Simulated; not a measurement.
# Simulated STM of 1T-MnSTe, 2 layers, AA, part 2 of 3

Wanted: filled- and empty-state images of 1T-MnSTe, 2 layers, AA.

Plane-wave DFT, r2SCAN-D4, built-in PAW (the session's first sound run).

So far. Step 2 (Relaxing the slab): The lattice constant a goes from 3.555 to 3.559 Å.

In doubt: warnings of the run leave room for a lower electronic state, so energies may not be the lowest and differences between runs may mislead.

### Step 3. Images and spectra

This step: plane-wave DFT, r2SCAN-D4, built-in PAW; Tersoff-Hamann images.

In the Tersoff-Hamann model the current follows the density of the states between the Fermi level and the bias, at the tip's place. That density is a faint tail, so the mesh is dense, empty bands are added and converged tightly, and narrow windows give the spectrum.

The cell differs from the one that the last finished run ended in (c 48.372 → 26.109 Å).

input.yaml reads:

```yaml
crystal:
  lattice:
    - [3.5594490224, 0.0, 0.0]
    - [-1.7797245112, 3.0825732769, 0.0]
    - [0.0, 0.0, 26.1092874455]
  atoms:
    - { symbol: Te, position: [0.6666666667, 0.3333333333, 0.3255546524], spin: -0.19 }
    - { symbol: Mn, position: [0.0, 0.0, 0.3927199939], spin: 3.33 }
    - { symbol: S, position: [0.3333333333, 0.6666666667, 0.4374242851], spin: -0.04 }
    - { symbol: Te, position: [0.6666666667, 0.3333333333, 0.5633651317], spin: 0.19 }
    - { symbol: Mn, position: [0.0, 0.0, 0.6299842735], spin: -3.25 }
    - { symbol: S, position: [0.3333333333, 0.6666666667, 0.6744453476], spin: 0.06 }
magnetization:
  spin_polarized: true
kpoints:
  mp_grid: { grid: [18, 18, 1] }
hamiltonian:
  xc: r2scan
  dispersion: d4
scf:
  occupations: { method: fermi_dirac, width: 0.05 }
  convergence: { dr2_threshold: 1.0e-09 }
  n_extra_bands: 13
efield:
  axis: 3
  dipole_correction: true
  ramp_position: 0.97
  ramp_width: 0.06
output:
  band_densities:
    - { e_range: [-1.2, 0] }
    - { e_range: [-2.0, 0] }
    - { e_range: [-2.8, 0] }
    - { e_range: [0, 1.2] }
    - { e_range: [0, 2.0] }
    - { e_range: [0, 2.8] }
    - { e_range: [-3.0, -2.8] }
    - { e_range: [-2.8, -2.6] }
    - { e_range: [-2.6, -2.4] }
    - { e_range: [-2.4, -2.2] }
    - { e_range: [-2.2, -2.0] }
    - { e_range: [-2.0, -1.8] }
    - { e_range: [-1.8, -1.6] }
    - { e_range: [-1.6, -1.4] }
    - { e_range: [-1.4, -1.2] }
    - { e_range: [-1.2, -1.0] }
    - { e_range: [-1.0, -0.8] }
    - { e_range: [-0.8, -0.6] }
    - { e_range: [-0.6, -0.4] }
    - { e_range: [-0.4, -0.2] }
    - { e_range: [-0.2, 0.0] }
    - { e_range: [0.0, 0.2] }
    - { e_range: [0.2, 0.4] }
    - { e_range: [0.4, 0.6] }
    - { e_range: [0.6, 0.8] }
    - { e_range: [0.8, 1.0] }
    - { e_range: [1.0, 1.2] }
    - { e_range: [1.2, 1.4] }
    - { e_range: [1.4, 1.6] }
    - { e_range: [1.6, 1.8] }
    - { e_range: [1.8, 2.0] }
    - { e_range: [2.0, 2.2] }
    - { e_range: [2.2, 2.4] }
    - { e_range: [2.4, 2.6] }
    - { e_range: [2.6, 2.8] }
    - { e_range: [2.8, 3.0] }
  band_residual_tolerance: 0.0001
  dos: { projected: true, e_range: [-5, 4] }
  write_potential: true
  write_density: true
  volumetric_format: npy
```

Started as:

```
dft run input.yaml --threads 4 --pin off --max-ram 6144MiB --backend cpu --events-out ev --progress --plain --runs-dir out
```

Numbers of over 12 decimals in the logs are rounded to 6 here.

Log:

```text
[...]
Crystal: 6 atoms, lattice volume = 286.478 Å³
Basis set: ecut = 500 eV, 7367 PW (Γ), exchange–correlation on 108×108×768 points (64 copies of the dense FFT grid, shifted against one another)
Bands: 50, of which v1, the nominal top of the filled ones, is band 37 counted from 1 (36 counted from 0)
Symmetry: 6 space group operations
k-points: 37 of 324 (time reversal used)
[...]
Starting moments: Σ|m| = 7.06 μB on 6 of 6 sites
[...]
SCF iter   1: F=—  HF=-23611.916454 eV  |F-HF|=—  |Δ(HF+E_count)|=         —  Δρ=1.77e-2 (↑1.77e-2 ↓1.73e-2)  dr2=3.54e0  dr2_τ=3.80e-2  dr2_m=4.69e-1  M=0.042 μB ∫|m|=7.656 μB  β_m=0.45  ethr=2.11e-3  p=-0.000 e·Å  D=-5.10e-8 V/Å  ΔV_dip=0.00 eV  dr2_dipole=1.08e0  V_vac-E_F(+/−)=5.99/5.99 eV  ⟨swp⟩=3.5  Hψ=26973  notcnv=0
[...]
efield: sawtooth ramp at fractional position 0.9700 (set: `efield.ramp_position`, or a place that a band, a saddle search or an elastic batch's reference lends), width 0.0600; the density the first Hamiltonian is built on has a dipole p = -0.000 e·Å; the dipole correction subtracts the counter field D = -5.10e-8 V/Å, which shifts the + side's vacuum level by +0.00 eV against the − side's; the planar-averaged density in the ramp window peaks in size at 2.5e-7 e/Å³
[...]
SCF iter   2: F=—  HF=-23610.560150 eV  |F-HF|=—  |Δ(HF+E_count)|=    1.36e0  Δρ=1.02e-2 (↑9.90e-3 ↓1.02e-2)  dr2=3.88e-1  dr2_τ=1.88e-2  dr2_m=1.71e-1  M=0.062 μB ∫|m|=7.603 μB  β_m=1.00  ethr=2.11e-3  p=-0.052 e·Å  D=-3.30e-2 V/Å  ΔV_dip=0.86 eV  dr2_dipole=8.22e-4  V_vac-E_F(+/−)=5.49/4.62 eV  ⟨swp⟩=3.9  Hψ=8145  notcnv=0  defer=429  κ⁻¹=1.0e0(r=1)
[...]
SCF iter  20: F=-23613.277134 eV  HF=-23613.277134 eV  |F-HF|=5.17e-10  |Δ(HF+E_count)|=  1.42e-10  Δρ=8.30e-8 (↑5.94e-8 ↓8.30e-8)  dr2=3.66e-10  dr2_τ=3.21e-13  dr2_m=2.55e-12  M=0.117 μB ∫|m|=8.043 μB  ethr=1.00e-12  p=-0.082 e·Å  D=-5.16e-2 V/Å  ΔV_dip=1.35 eV  dr2_dipole=9.61e-11  V_vac-E_F(+/−)=5.97/4.63 eV  ⟨swp⟩=7.5  Hψ=10659  notcnv=0
SCF 1 converged in 20 iterations: F = -23613.277134 eV  dr2 = 3.66e-10
[...]
WARN: an SCF from ferrimagnetic starting moments (-0.19, -3.42, -0.04, 0.19, -3.36, 0.06 Bohr magnetons, atom by atom) was not made, by what the run has read of turns of its moments that order reads lower: the deck asks for what bars it, or types moments that do (magnetization.spin_polarized, in the input reference, names some of the keys), or the run goes by scf.lower_state_search: light, the default, which as a rule tries one only behind a close that has lost an order of both signs, or on which an open d or half-filled 4f shell of a PAW file has lost a moment that was set nearer to Hund's than to what is left; [rest of the remark cut]
[...]
this state was not tested for a lower state beside it, because the mixer in use, unlike msr1, does not test its closes by its own steps (another_mixer; see scf.mixing.algorithm and scf.lower_state_search)
SCF converged after 20 iterations
[...]
Magnetization: 0.1172 μB (37.0586 up, 36.9414 down)
Absolute magnetization: 8.0468 μB (∫|ρ↑−ρ↓|, with the PAW one-centre terms)
[...]
Per-site moments (μB) at R_I (Å): [(-0.191999, 1.114397), (3.309422, 0.974895), (-0.041623, 0.974895), (0.196229, 1.110588), (-3.246047, 0.973604), (0.065607, 0.973604)]
Free energy (F): -23613.277134 eV
[...]
Internal energy: -23613.260084 eV  (E = F + TS)
E sigma→0 (E₀):  -23613.268609 eV
Entropy (-TS):   -0.017050 eV (-2.842 meV/atom)
Fermi energy:    1.510831 eV
Dipole field:    D = -0.051633 V/Å  (p = -0.081744 e·Å, saw-weighted, corrected)
Work function:   Φ+ = 5.9744 eV   Φ− = 4.6263 eV
Levels:          The Fermi level and band energies are counted from a zero that moves with the ramp; work functions are not
[...]
--- Band table (eV; the first three rows and the last of 74) ---
  k-point 0 ↑: bands = [... 33 lower, 1.7479, 1.7479, 2.1361, 2.1361, 2.5984, 2.5984, 3.3712, 3.7836, ... 9 higher]
  k-point 1 ↑: bands = [... 33 lower, 1.6138, 1.6988, 1.7801, 1.9325, 2.6508, 2.7827, 3.4594, 3.4907, ... 9 higher]
  k-point 2 ↑: bands = [... 33 lower, 1.0267, 1.3823, 1.5294, 1.6237, 2.6626, 2.8189, 3.0527, 3.5691, ... 9 higher]
  k-point 36 ↓: bands = [... 33 lower, -0.9931, -0.9752, -0.8310, -0.4701, 1.3148, 2.5796, 3.0124, 3.0132, ... 9 higher]
--- Band densities, each state counted as filled ---
  window                                       electrons  max residual (eV)  cut levels
  e_range: [-1.2, 0]                 1.305556 + 1.435185             2.4e-6           0
  e_range: [-2, 0]                   3.299383 + 3.324074             3.1e-6           0
  e_range: [-2.8, 0]                 4.953704 + 5.138889             3.1e-6           0
  e_range: [0, 1.2]                  1.987654 + 2.135802             2.6e-5           0
  e_range: [0, 2]                    4.740741 + 4.814815             2.9e-5           0
  e_range: [0, 2.8]                  6.206790 + 6.466049             2.9e-5           0
  e_range: [-3, -2.8]                1.197531 + 1.197531             1.0e-6           0
  e_range: [-2.8, -2.6]              0.287037 + 0.500000             8.9e-7           0
  e_range: [-2.6, -2.4]              0.626543 + 0.327160             8.9e-7           0
  e_range: [-2.4, -2.2]              0.271605 + 0.506173             2.3e-6           0
  e_range: [-2.2, -2]                0.469136 + 0.481481             3.1e-6           0
  e_range: [-2, -1.8]                0.512346 + 0.500000             3.0e-6           0
  e_range: [-1.8, -1.6]              0.564815 + 0.555556             3.0e-6           0
  e_range: [-1.6, -1.4]              0.462963 + 0.481481             2.8e-6           0
  e_range: [-1.4, -1.2]              0.453704 + 0.351852             3.1e-6           0
  e_range: [-1.2, -1]                0.296296 + 0.314815             2.4e-6           0
  e_range: [-1, -0.8]                0.166667 + 0.259259             2.3e-6           0
  e_range: [-0.8, -0.6]              0.243827 + 0.243827             2.0e-6           0
  e_range: [-0.6, -0.4]              0.191358 + 0.166667             1.7e-6           0
  e_range: [-0.4, -0.2]              0.296296 + 0.203704             1.8e-6           0
  e_range: [-0.2, 0]                 0.111111 + 0.246914             1.7e-6           0
  e_range: [0, 0.2]                  0.277778 + 0.074074             2.2e-6           0
  e_range: [0.2, 0.4]                0.302469 + 0.259259             6.5e-6           0
  e_range: [0.4, 0.6]                0.203704 + 0.253086             5.0e-6           0
  e_range: [0.6, 0.8]                0.219136 + 0.305556             2.2e-5           0
  e_range: [0.8, 1]                  0.533951 + 0.453704             2.6e-5           0
  e_range: [1, 1.2]                  0.450617 + 0.790123             1.6e-5           0
  e_range: [1.2, 1.4]                0.675926 + 0.462963             2.2e-5           0
  e_range: [1.4, 1.6]                0.283951 + 0.416667             2.1e-5           0
  e_range: [1.6, 1.8]                0.854938 + 0.935185             2.6e-5           0
  e_range: [1.8, 2]                  0.938272 + 0.864198             2.9e-5           0
  e_range: [2, 2.2]                  0.240741 + 0.302469             1.4e-5           0
  e_range: [2.2, 2.4]                0.327160 + 0.283951             2.4e-5           0
  e_range: [2.4, 2.6]                0.388889 + 0.481481             7.7e-6           0
  e_range: [2.6, 2.8]                0.509259 + 0.583333             8.9e-6           0
  e_range: [2.8, 3]                  0.645062 + 0.459877             1.4e-5           0
```

Wall time 2 min (4 threads of Arm Neoverse V2, shared host); peak memory 2.1 GiB; 8 min of CPU time.

The column dr2 measures how far the density is from self-consistency, as an energy; F and HF (Harris–Foulkes) agree once it is small.

Numbers from this step:

| Property | Result |
| --- | --- |
| energy at zero smearing | -23613.2686 eV |
| total moment | 0.1172 μB |
| site moments | -0.1920, 3.309, -0.04162, 0.1962, -3.246, 0.06561 μB |
| work function, upper face | 5.974 eV |
| work function, lower face | 4.626 eV |
| dipole along the normal | -0.08174 e·Å |
| decay constant at -1.2 V | 1.360 Å⁻¹ |
| decay constant at -2 V | 1.422 Å⁻¹ |
| decay constant at -2.8 V | 1.449 Å⁻¹ |
| decay constant at +1.2 V | 1.355 Å⁻¹ |
| decay constant at +2 V | 1.282 Å⁻¹ |
| decay constant at +2.8 V | 1.132 Å⁻¹ |
| step between the vacuum levels | 1.348 eV |

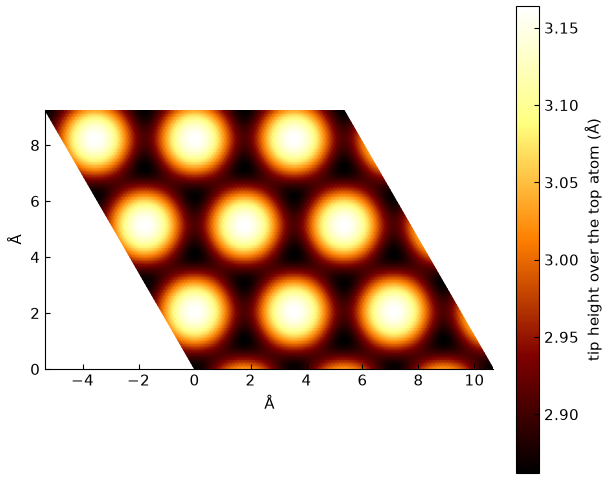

Tip height over the top atom over a1 and a2. Constant current at the density 4.227e-05 e/Å^3, sample bias +1.2 V. The cell is repeated, with its origin at the lower left corner.

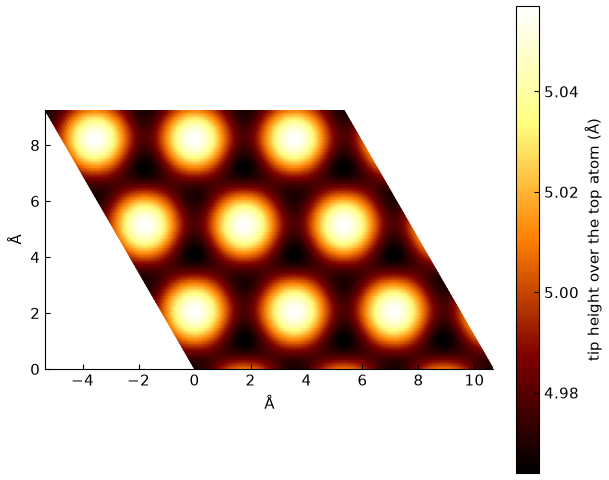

Tip height over the top atom over a1 and a2. Constant current at the density 1.880e-07 e/Å^3, sample bias +1.2 V. The cell is repeated, with its origin at the lower left corner.

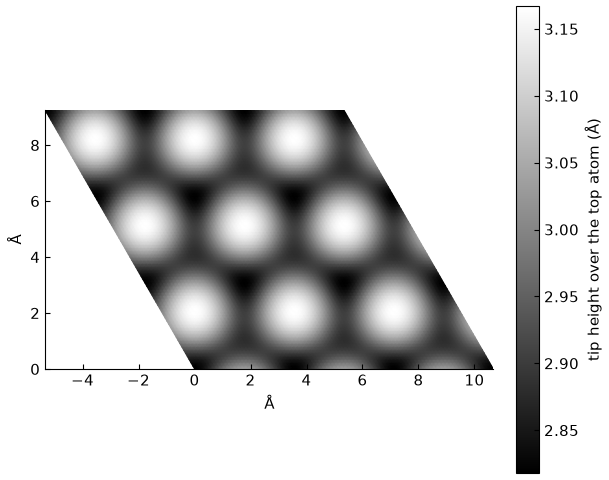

Tip height over the top atom over a1 and a2. Constant current at the density 5.952e-05 e/Å^3, sample bias -1.2 V. The cell is repeated, with its origin at the lower left corner.

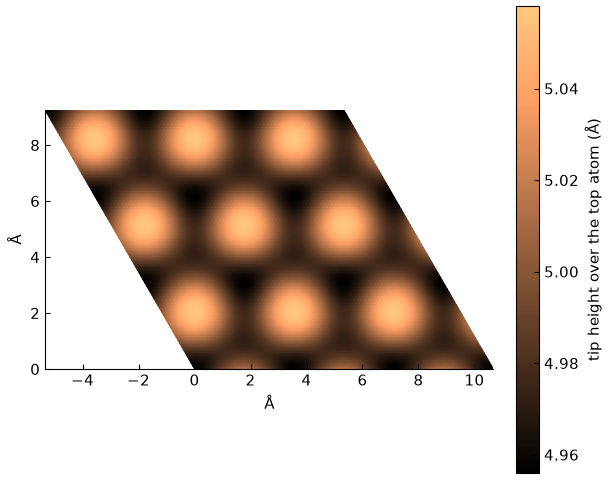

Tip height over the top atom over a1 and a2. Constant current at the density 2.760e-07 e/Å^3, sample bias -2 V, tip polarisation 0.4 along the up spin. The cell is repeated, with its origin at the lower left corner.

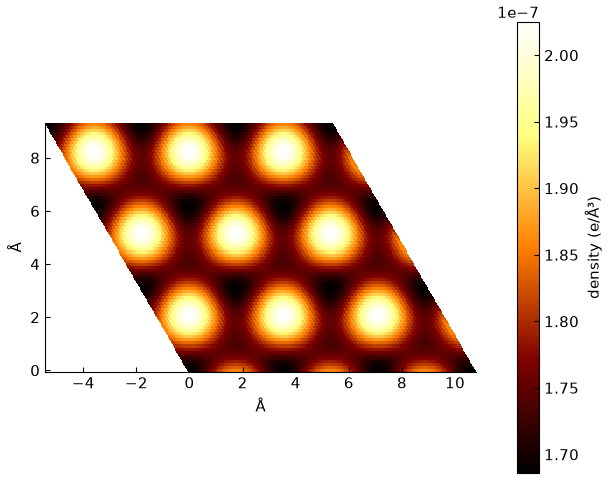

Density over a1 and a2. Constant height 5 Å over the top atom, sample bias -1.2 V, tip polarisation 0.4 along the up spin. The cell is repeated, with its origin at the lower left corner.

Local density of states 4 A over the top atom against energy, zero at the Fermi level; values in e/(Å³ eV):

```csv
energy (eV),mean over the cell,over S (atom 6),over Mn (atom 5)
-2.90,1.1e-6,1.8e-6,7.2e-7
-2.30,4.4e-7,9.2e-7,2.7e-7
-1.70,3.2e-6,5.0e-6,2.1e-6
-0.90,1.5e-6,2.3e-6,9.2e-7
-0.30,5.8e-6,6.6e-6,5.4e-6
-0.10,2.2e-6,3.1e-6,1.7e-6
0.30,1.7e-6,2.1e-6,1.4e-6
0.90,2.3e-6,3.6e-6,1.9e-6
1.70,1.8e-6,2.1e-6,1.4e-6
2.30,3.7e-6,5.8e-6,2.1e-6
2.90,3.5e-6,2.8e-6,3.0e-6
```

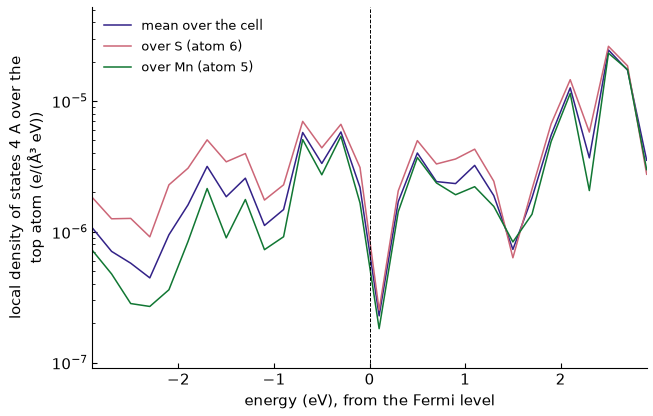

Local density of states 4 A over the top atom, plotted against energy.

The spin polarisation of the vacuum states at 4 A by energy, zero at the Fermi level:

| energy (eV) | mean over the cell | over S (atom 6) | over Mn (atom 5) |
| --- | --- | --- | --- |
| -2.90 | -0.0887 | -0.0878 | -0.0618 |
| -2.30 | 0.0169 | 0.0244 | -0.0879 |
| -1.70 | 0.168 | 0.0977 | 0.303 |
| -0.90 | -0.825 | -0.854 | -0.763 |
| -0.30 | -0.814 | -0.795 | -0.824 |
| -0.10 | -0.738 | -0.789 | -0.678 |
| 0.30 | -0.950 | -0.940 | -0.957 |
| 0.90 | -0.476 | -0.434 | -0.792 |
| 1.70 | 0.620 | 0.664 | 0.512 |
| 2.30 | 0.978 | 0.984 | 0.970 |
| 2.90 | 0.946 | 0.925 | 0.943 |

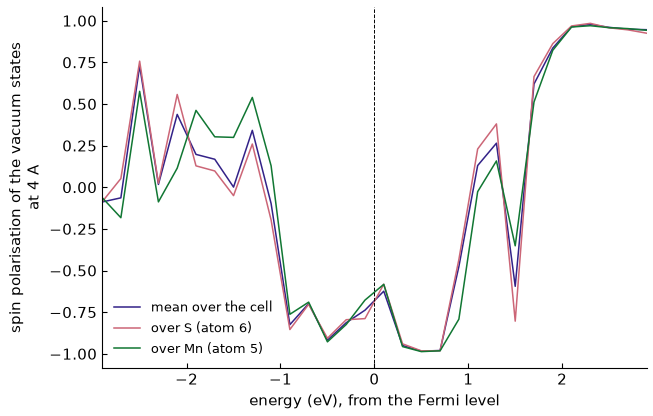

Spin polarisation of the vacuum states at 4 A, plotted against energy.

States from 0 to 1.2 eV. Planar mean of the window's density against height over the top atom:

```
height over the top atom (Å)  planar mean of the window's density (e/Å³)
                        1.50                                     0.00248
                        1.75                                     0.00127
                        2.00                                      6.5e-4
                        2.25                                      3.3e-4
                        2.50                                      1.7e-4
                        2.75                                      8.4e-5
                        3.00                                      4.2e-5
                        3.25                                      2.1e-5
                        3.50                                      1.1e-5
                        3.75                                      5.5e-6
                        4.00                                      2.8e-6
                        4.25                                      1.4e-6
                        4.50                                      7.2e-7
                        4.75                                      3.7e-7
                        5.00                                      1.9e-7
                        5.25                                      9.6e-8
                        5.50                                      5.0e-8
                        5.75                                      2.5e-8
                        6.00                                      1.3e-8
                        6.25                                      6.8e-9
                        6.50                                      3.5e-9
                        6.75                                      1.8e-9
```

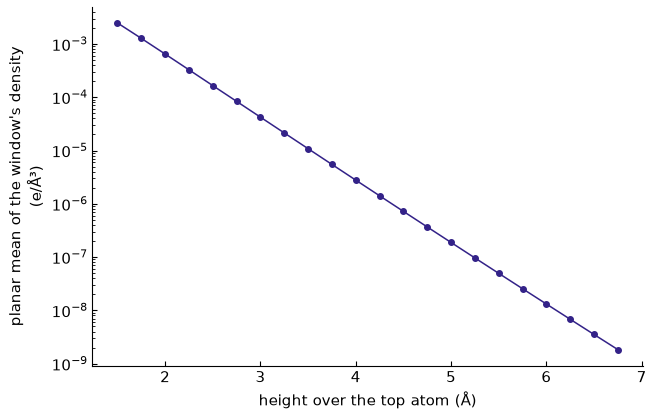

Planar mean of the window's density, plotted against height over the top atom.

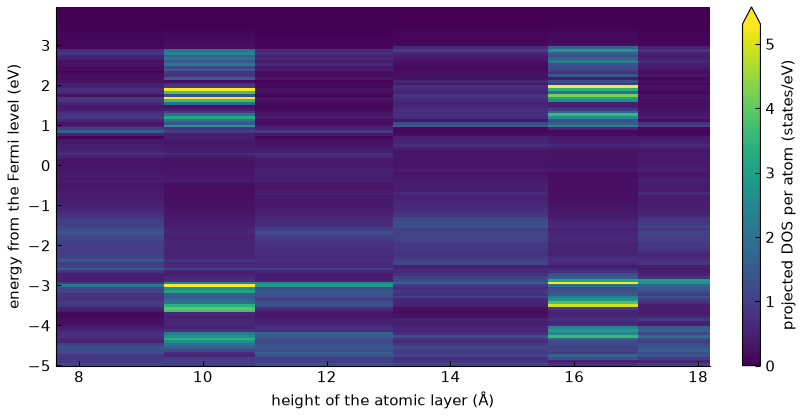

Projected DOS per atom over height of the atomic layer and energy from the Fermi level. Layers: Te Mn S Te Mn S from below.

Site moment by atom:

```csv
atom,site moment (μB)
Te1,-0.19
Mn2,3.31
S3,-0.04
Te4,0.20
Mn5,-3.25
S6,0.07
```

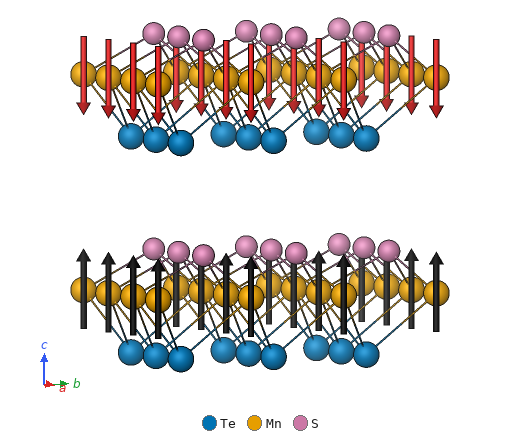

Site moment as arrows, the longest 3.31 μB. Up and down stand for the sign. Arrows give size and sign along the axis of quantisation, drawn up and down the page. The two directions have two colours. 3×3×1 cells are drawn. Some periodic images of atoms are drawn too.

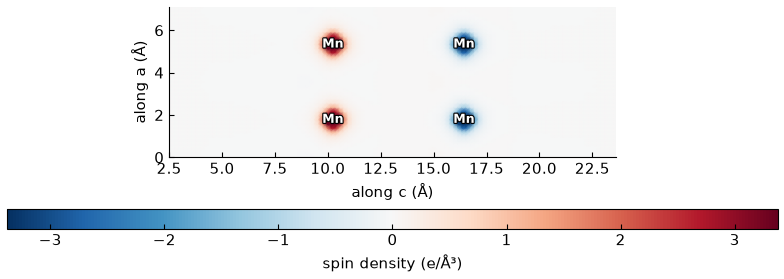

Spin density in the ca plane at fractional y = 0.000, with atoms of Mn within 0.2 Å of it. The map starts off the cell's origin, so that atoms lie inside it. The far vacuum is left out of the map.

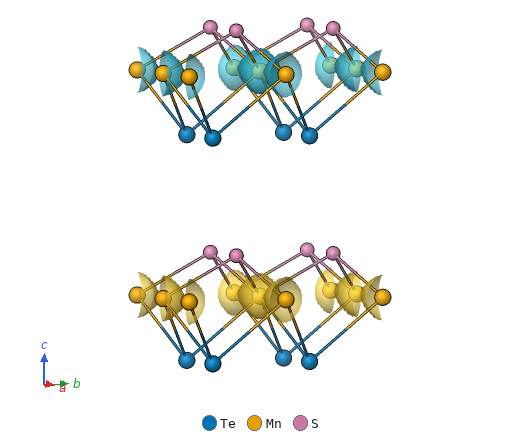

Surfaces of spin density = ±1.1 e/Å³, which hold about 50 % of the integral of its size. The two colours are the two signs. 2×2×1 cells are drawn.

(Part 2 of 3 ends here.)

[Logs are printed without paths, hosts, clocks, repeated set-up lines and the standing remarks that a program may print on its own settings, such as how far it seeks lower states.]

[Hosts, paths, dates, database ids (printed as entryN), source tags and the programs' standing remarks are cut or masked in the printed files.]
